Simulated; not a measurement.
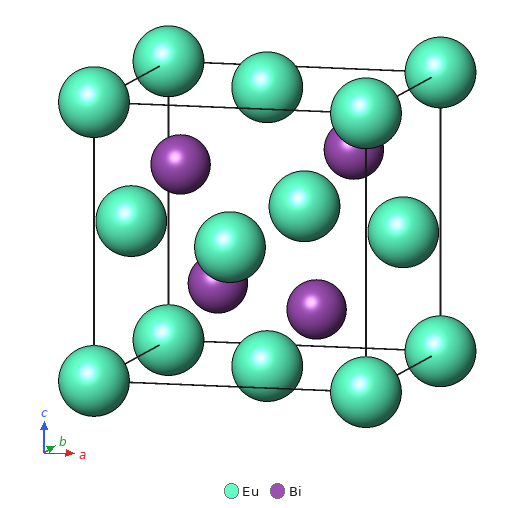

An orthographic spheres-only view of the structure, slightly off an axis. The wireframe shows the conventional unit cell.

EuBi, zinc blende (sphalerite type), space group F-43m (No. 216), a = 7.422 Å, b = 7.422 Å, c = 7.422 Å, α = 90.00°, β = 90.00°, γ = 90.00°. Provenance: a structure type filled with these elements by a generator (whether the compound takes this form wasn't checked). The cell was then set to another volume. The program was used for an electronic-structure calculation on it.

This one geometry was computed with an electronic-structure code (DFT, plane waves, PAW) at five levels of theory: PBE, PBE with spin-orbit coupling, PBEsol, LDA and r2SCAN.

### Which level gives the highest pressure at this volume, and what does that say about its equilibrium volume?

Highest: PBE (0.0 GPa), PBE with spin-orbit coupling (0.0 GPa) and r2SCAN (-0.2 GPa), which points to the largest equilibrium volume. Lowest, with the smallest volume: LDA (-2.1 GPa). Levels within 0.5 GPa of each other can't be told apart.

### How does the band gap change with the level of theory?

All levels give a metal.

### Collect the results in a table.

| level | cutoff (eV) | k-mesh of the run's cell | gap (eV) | pressure (GPa) | absolute moment (μB/atom) |
| --- | --- | --- | --- | --- | --- |
| PBE | 420 | 8×8×8 | metal | 0.0 | 3.66 |
| PBE with spin-orbit coupling | 420 | 8×8×8 | metal | 0.0 | 3.47 |
| PBEsol | 420 | 8×8×8 | metal | -1.2 | 3.64 |
| LDA | 420 | 8×8×8 | metal | -2.1 | 3.63 |
| r2SCAN | 500 | 8×8×8 | metal | -0.2 | 3.72 |

Gaps are taken on the k-mesh, the band path or extra points of each run.

Wall times with 2 atoms in the input: LDA single point, 7.6 s; PBEsol single point, 7.9 s; PBE single point, 11 s; r2SCAN single point, 29 s; PBE single point with spin-orbit coupling, 2.5 min. They ran on 2 threads of AMD EPYC 7R43 (Zen 3). Launch command: `dft run input.yaml --threads 2 --pin off --max-ram 2662MiB --backend cpu --events-out ev --progress --plain --runs-dir out`. Each time covers all that its run computed. The hosts were shared, and the program was a development build.
